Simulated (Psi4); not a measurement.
# C2H− (SMILES [C-]#C): HF/6-31G(d) (spherical functions, sweep point 4)

What is the vertical singlet–triplet gap of C2H− at HF/6-31G* (spherical functions, sweep point 4)? Input form: a Python script.

Program for the calculation: Psi4 1.11.

**1. The system as given**

The species is C2H− (3 atoms), meant as a singlet with charge -1. As SMILES, `[C-]#C`. The shape is that of a PBE0-D4/def2-TZVPD optimisation.

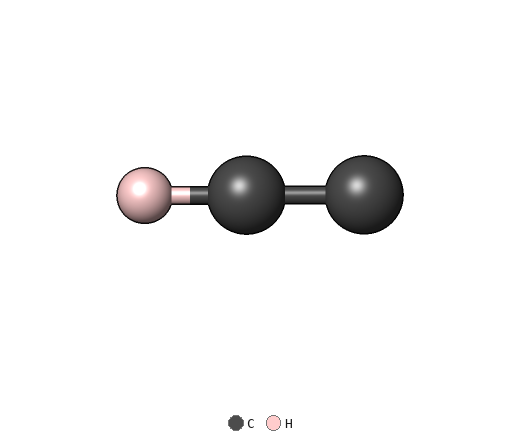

The structure, seen from a chosen angle (carbon dark grey, hydrogen pink).

**2. The energy at HF/6-31G(d) (spherical functions, sweep point 4)**

job.py

```python
import psi4

psi4.set_memory(1600000000)
psi4.set_num_threads(1)
psi4.core.set_output_file('psi4.out', False)

mol = psi4.geometry("""
-1 1
C      1.18996054     1.69395050     0.84206196
C     -0.05631384    -0.08012439    -0.03949528
H     -1.13364670    -1.61382611    -0.80256669
units au
symmetry c1
""")

options = {'basis': '6-31G*', 'puream': True, 'scf_type': 'pk'}
psi4.set_options(options)

E, wfn = psi4.energy("hf", return_wfn=True)
print('E =', round(E, 9))
for k, v in sorted(psi4.core.scalar_variables().items()):
    print(f'{k:45s} {v:18.10f}')
```

On the command line:

```sh
python job.py
```

psi4.out:

```text
=> Loading Basis Set <=

    Name: 6-31G*
    Role: ORBITAL
    Keyword: BASIS

         ---------------------------------------------------------
                                   SCF
                              RHF Reference
                        1 Threads,   1525 MiB Core
         ---------------------------------------------------------

  ==> Geometry <==

    Molecular point group: c1
    Full point group: Cs

    Geometry (in Bohr), charge = -1, multiplicity = 1:

       Center              X                  Y                   Z               Mass
    ------------   -----------------  -----------------  -----------------  -----------------
         C           -1.202798285844    -0.490422033114     0.000000000000    12.000000000000
         C            0.964447636977     0.393167137816    -0.000000000000    12.000000000000
         H            2.838000342268     1.157997376772    -0.000000000000     1.007825032230

  Running in c1 symmetry.

  Rotational constants: A = 98227723.63698  B =      1.40876  C =      1.40876 [cm^-1]
  Rotational constants: A = 2944793071287.46338  B =  42233.50985  C =  42233.50925 [MHz]
  Nuclear repulsion =   19.721480025166684

  Charge       = -1
  Multiplicity = 1
  Electrons    = 14
  Nalpha       = 7
  Nbeta        = 7

  ==> Algorithm <==

  SCF Algorithm Type is PK.
  DIIS enabled.
  MOM disabled.
  Fractional occupation disabled.
  Guess Type is SAD.
  Energy threshold   = 1.00e-06
  Density threshold  = 1.00e-06
  Integral threshold = 1.00e-12

  ==> Primary Basis <==

  Basis Set: 6-31G*
    Blend: 6-31G*
    Number of shells: 14
    Number of basis functions: 30
    Number of Cartesian functions: 32
    Spherical Harmonics?: true
    Max angular momentum: 2

  ==> Integral Setup <==

  Using in-core PK algorithm.
   Calculation information:
      Number of atoms:                   3
      Number of AO shells:              14
      Number of primitives:             34
      Number of atomic orbitals:        32
      Number of basis functions:        30

      Integral cutoff                 1.00e-12
      Number of threads:                 1

  Performing in-core PK
  Using 216690 doubles for integral storage.
  We computed 5565 shell quartets total.
  Whereas there are 5565 unique shell quartets.

  ==> DiskJK: Disk-Based J/K Matrices <==

    J tasked:                  Yes
    K tasked:                  Yes
    wK tasked:                  No
    Memory [MiB]:             1144
    Schwarz Cutoff:          1E-12

  Minimum eigenvalue in the overlap matrix is 3.1361119458E-03.
  Reciprocal condition number of the overlap matrix is 8.6242087657E-04.
    Using symmetric orthogonalization.

  ==> Pre-Iterations <==

  SCF Guess: Superposition of Atomic Densities via on-the-fly atomic UHF (no occupation information).

   -------------------------
    Irrep   Nso     Nmo
   -------------------------
     A         30      30
   -------------------------
    Total      30      30
   -------------------------

  ==> Iterations <==

                        Total Energy        Delta E     RMS |[F,P]|

   @RHF iter SAD:   -75.21009154958180   -7.52101e+01   0.00000e+00
   @RHF iter   1:   -76.09103239744411   -8.80941e-01   1.18304e-02 DIIS/ADIIS
   @RHF iter   2:   -76.16124416823644   -7.02118e-02   5.26860e-03 DIIS/ADIIS
   @RHF iter   3:   -76.17437881327061   -1.31346e-02   1.08939e-03 DIIS/ADIIS
   @RHF iter   4:   -76.17496825135646   -5.89438e-04   3.20004e-04 DIIS/ADIIS
   @RHF iter   5:   -76.17503012696719   -6.18756e-05   4.65574e-05 DIIS
   @RHF iter   6:   -76.17503305734007   -2.93037e-06   1.19141e-05 DIIS
   @RHF iter   7:   -76.17503320384893   -1.46509e-07   1.94605e-06 DIIS
   @RHF iter   8:   -76.17503320610477   -2.25585e-09   2.57525e-07 DIIS
  Energy and wave function converged.

  ==> Post-Iterations <==

    Orbital Energies [Eh]
    ---------------------

    Doubly Occupied:

       1A    -10.909309     2A    -10.906039     3A     -0.691296
       4A     -0.433424     5A     -0.122778     6A     -0.083964
       7A     -0.083964

    Virtual:

       8A      0.492676     9A      0.512193    10A      0.512193
      11A      0.825706    12A      0.941119    13A      1.042668
      14A      1.042668    15A      1.206265    16A      1.206265
      17A      1.211494    18A      1.281556    19A      1.716217
      20A      1.751313    21A      2.117335    22A      2.117336
      23A      2.150726    24A      2.150726    25A      2.558066
      26A      2.558066    27A      2.977489    28A      3.143661
      29A      3.143662    30A      3.724096

    Final Occupation by Irrep:
              A
    DOCC [     7 ]
    NA   [     7 ]
    NB   [     7 ]

  @RHF Final Energy:   -76.17503320610477

   => Energetics <=

    Nuclear Repulsion Energy =             19.7214800251666844
    One-Electron Energy =                -145.3314753688482597
    Two-Electron Energy =                  49.4349621375768038
    Total Energy =                        -76.1750332061047715

Computation Completed

Properties will be evaluated at   0.000000,   0.000000,   0.000000 [a0]

Properties computed using the SCF density matrix

 Multipole Moments:

 ------------------------------------------------------------------------------------
     Multipole            Electronic (a.u.)      Nuclear  (a.u.)        Total (a.u.)
 ------------------------------------------------------------------------------------

 L = 1.  Multiply by 2.5417464519 to convert [e a0] to [Debye]
 Dipole X            :         -0.4262180            1.4078964            0.9816784
 Dipole Y            :         -0.1739369            0.5744680            0.4005311
 Dipole Z            :         -0.0000000           -0.0000000           -0.0000000
 Magnitude           :                                                    1.0602442

 ------------------------------------------------------------------------------------

	total time  =          1 seconds =       0.02 minutes
```

The script printed:

```text
E = -76.175033206
CURRENT ENERGY                                    -76.1750332061
CURRENT REFERENCE ENERGY                          -76.1750332061
DD SOLVATION ENERGY                                 0.0000000000
HF KINETIC ENERGY                                  76.2744752181
HF POTENTIAL ENERGY                              -152.4495084242
HF TOTAL ENERGY                                   -76.1750332061
HF VIRIAL RATIO                                     1.9986962609
NUCLEAR REPULSION ENERGY                           19.7214800252
ONE-ELECTRON ENERGY                              -145.3314753688
PCM POLARIZATION ENERGY                             0.0000000000
PE ENERGY                                           0.0000000000
SCF ITERATION ENERGY                              -76.1750332061
SCF ITERATIONS                                      8.0000000000
SCF TOTAL ENERGY                                  -76.1750332061
TWO-ELECTRON ENERGY                                49.4349621376
```

Wall time 1.8 s (1 thread of Intel Xeon Platinum 8375C at 2.90GHz (Ice Lake), shared host); peak memory 0.19 GiB.

**3. The triplet, same level**

c2h.py

```python
import psi4

psi4.set_memory('1600 MB')
psi4.set_num_threads(1)
psi4.core.set_output_file('output.dat', False)

geom = psi4.geometry("""
-1 3
C      1.18996054     1.69395050     0.84206196
C     -0.05631384    -0.08012439    -0.03949528
H     -1.13364670    -1.61382611    -0.80256669
units au
symmetry c1
""")

psi4.set_options({
    'basis': '6-31G*',
    'reference': 'uhf',
    'puream': True,
    'scf_type': 'pk',
    'maxiter': 150,
})

result, w = psi4.energy('hf', return_wfn=True)
print(f'hf energy: {result:.10f} Eh')
```

On the command line:

```sh
python c2h.py
```

output.dat:

```text
=> Loading Basis Set <=

    Name: 6-31G*
    Role: ORBITAL
    Keyword: BASIS

         ---------------------------------------------------------
                                   SCF
                              UHF Reference
                        1 Threads,   1525 MiB Core
         ---------------------------------------------------------

  ==> Geometry <==

    Molecular point group: c1
    Full point group: Cs

    Geometry (in Bohr), charge = -1, multiplicity = 3:

       Center              X                  Y                   Z               Mass
    ------------   -----------------  -----------------  -----------------  -----------------
         C           -1.202798285844    -0.490422033114     0.000000000000    12.000000000000
         C            0.964447636977     0.393167137816    -0.000000000000    12.000000000000
         H            2.838000342268     1.157997376772    -0.000000000000     1.007825032230

  Running in c1 symmetry.

  Rotational constants: A = 98227723.63698  B =      1.40876  C =      1.40876 [cm^-1]
  Rotational constants: A = 2944793071287.46338  B =  42233.50985  C =  42233.50925 [MHz]
  Nuclear repulsion =   19.721480025166684

  Charge       = -1
  Multiplicity = 3
  Electrons    = 14
  Nalpha       = 8
  Nbeta        = 6

  ==> Algorithm <==

  SCF Algorithm Type is PK.
  DIIS enabled.
  MOM disabled.
  Fractional occupation disabled.
  Guess Type is SAD.
  Energy threshold   = 1.00e-06
  Density threshold  = 1.00e-06
  Integral threshold = 1.00e-12

  ==> Primary Basis <==

  Basis Set: 6-31G*
    Blend: 6-31G*
    Number of shells: 14
    Number of basis functions: 30
    Number of Cartesian functions: 32
    Spherical Harmonics?: true
    Max angular momentum: 2

  ==> Integral Setup <==

  Using in-core PK algorithm.
   Calculation information:
      Number of atoms:                   3
      Number of AO shells:              14
      Number of primitives:             34
      Number of atomic orbitals:        32
      Number of basis functions:        30

      Integral cutoff                 1.00e-12
      Number of threads:                 1

  Performing in-core PK
  Using 216690 doubles for integral storage.
  We computed 5565 shell quartets total.
  Whereas there are 5565 unique shell quartets.

  ==> DiskJK: Disk-Based J/K Matrices <==

    J tasked:                  Yes
    K tasked:                  Yes
    wK tasked:                  No
    Memory [MiB]:             1144
    Schwarz Cutoff:          1E-12

  Minimum eigenvalue in the overlap matrix is 3.1361119458E-03.
  Reciprocal condition number of the overlap matrix is 8.6242087657E-04.
    Using symmetric orthogonalization.

  ==> Pre-Iterations <==

  SCF Guess: Superposition of Atomic Densities via on-the-fly atomic UHF (no occupation information).

   -------------------------
    Irrep   Nso     Nmo
   -------------------------
     A         30      30
   -------------------------
    Total      30      30
   -------------------------

  ==> Iterations <==

                        Total Energy        Delta E     RMS |[F,P]|

   @UHF iter SAD:   -75.21009154958180   -7.52101e+01   0.00000e+00
   @UHF iter   1:   -75.88488124809432   -6.74790e-01   1.29839e-02 DIIS/ADIIS
   @UHF iter   2:   -75.96188792369347   -7.70067e-02   5.34827e-03 DIIS/ADIIS
   @UHF iter   3:   -75.97580884094599   -1.39209e-02   1.09023e-03 DIIS/ADIIS
   @UHF iter   4:   -75.97713634164785   -1.32750e-03   6.42200e-04 DIIS/ADIIS
   @UHF iter   5:   -75.97790655001752   -7.70208e-04   4.79815e-04 DIIS/ADIIS
   @UHF iter   6:   -75.97908669451169   -1.18014e-03   3.79476e-04 DIIS/ADIIS
   @UHF iter   7:   -75.98045766111555   -1.37097e-03   1.83460e-04 DIIS/ADIIS
   @UHF iter   8:   -75.98068135108321   -2.23690e-04   6.24904e-05 DIIS
   @UHF iter   9:   -75.98070096926902   -1.96182e-05   1.59682e-05 DIIS
   @UHF iter  10:   -75.98070138471435   -4.15445e-07   6.18939e-06 DIIS
   @UHF iter  11:   -75.98070150146816   -1.16754e-07   1.98222e-06 DIIS
   @UHF iter  12:   -75.98070151816006   -1.66919e-08   9.25324e-07 DIIS
  Energy and wave function converged.

  ==> Post-Iterations <==

   @Spin Contamination Metric:   1.486584136E-01
   @S^2 Expected:                2.000000000E+00
   @S^2 Observed:                2.148658414E+00
   @S   Expected:                1.000000000E+00
   @S   Observed:                1.000000000E+00

    Orbital Energies [Eh]
    ---------------------

    Alpha Occupied:

       1A    -10.946221     2A    -10.890914     3A     -0.709204
       4A     -0.438577     5A     -0.275378     6A     -0.173613
       7A     -0.107870     8A      0.132160

    Alpha Virtual:

       9A      0.493395    10A      0.514772    11A      0.754688
      12A      0.956519    13A      1.020303    14A      1.030393
      15A      1.123925    16A      1.136366    17A      1.194730
      18A      1.307761    19A      1.722951    20A      1.734210
      21A      2.059576    22A      2.085481    23A      2.129907
      24A      2.130199    25A      2.525196    26A      2.525738
      27A      2.927839    28A      3.100009    29A      3.107550
      30A      3.704114

    Beta Occupied:

       1A    -10.896508     2A    -10.884688     3A     -0.636526
       4A     -0.376564     5A     -0.066993     6A     -0.028666

    Beta Virtual:

       7A      0.358847     8A      0.528480     9A      0.548546
      10A      0.576192    11A      0.836913    12A      0.968798
      13A      1.053622    14A      1.081510    15A      1.219995
      16A      1.246639    17A      1.276061    18A      1.319056
      19A      1.748861    20A      1.780348    21A      2.141252
      22A      2.170841    23A      2.183949    24A      2.184202
      25A      2.594486    26A      2.594823    27A      3.001318
      28A      3.152824    29A      3.182419    30A      3.743178

    Final Occupation by Irrep:
              A
    DOCC [     6 ]
    SOCC [     2 ]
    NA   [     8 ]
    NB   [     6 ]

  @UHF Final Energy:   -75.98070151816006

   => Energetics <=

    Nuclear Repulsion Energy =             19.7214800251666844
    One-Electron Energy =                -145.1047908970976437
    Two-Electron Energy =                  49.4026093537709059
    Total Energy =                        -75.9807015181600605

  UHF NO Occupations:
  HONO-2 :    6  A 1.9269695
  HONO-1 :    7  A 1.0000000
  HONO-0 :    8  A 1.0000000
  LUNO+0 :    9  A 0.0730305
  LUNO+1 :   10  A 0.0029571
  LUNO+2 :   11  A 0.0007412
  LUNO+3 :   12  A 0.0002713

Computation Completed

Properties will be evaluated at   0.000000,   0.000000,   0.000000 [a0]

Properties computed using the SCF density matrix

 Multipole Moments:

 ------------------------------------------------------------------------------------
     Multipole            Electronic (a.u.)      Nuclear  (a.u.)        Total (a.u.)
 ------------------------------------------------------------------------------------

 L = 1.  Multiply by 2.5417464519 to convert [e a0] to [Debye]
 Dipole X            :         -1.2996690            1.4078964            0.1082274
 Dipole Y            :         -0.5298944            0.5744680            0.0445736
 Dipole Z            :         -0.0000000           -0.0000000           -0.0000000
 Magnitude           :                                                    0.1170469

 ------------------------------------------------------------------------------------

	total time  =          0 seconds =       0.00 minutes
```

The script printed:

```text
hf energy: -75.9807015182 Eh
```

Run time: 1.6 s. Hardware: 1 thread of Intel Xeon Platinum 8375C at 2.90GHz (Ice Lake), shared host; peak memory 0.19 GiB.

**4. Outcome**

At HF/6-31G* (spherical functions, sweep point 4):

| quantity | value |
| --- | --- |
| singlet: total energy | -76.17503 Eh |
| singlet: HOMO energy | -2.28 eV |
| singlet: LUMO energy | 13.41 eV |
| singlet: HOMO–LUMO gap (to an unbound level, set by the basis) | 15.69 eV |
| triplet: total energy | -75.98070 Eh |
| triplet: HOMO energy (highest over α and β) | 3.60 eV |
| triplet: LUMO energy (lowest over α and β) | 9.76 eV |
| triplet: ⟨S²⟩ | 2.149 |
| vertical energy of the triplet above the singlet | 5.288 eV |

**Reading.** At this shape the triplet lies 5.29 eV (510 kJ/mol) above the singlet. For an anion a state so high probably lies above electron detachment. ⟨S²⟩ (triplet) is 2.15 where a pure triplet has 2.00: the reference is spin-contaminated. The HOMO (triplet) lies at positive energy, 3.60 eV: the electron is unbound at this level or held by a compact basis; values depend on the basis.
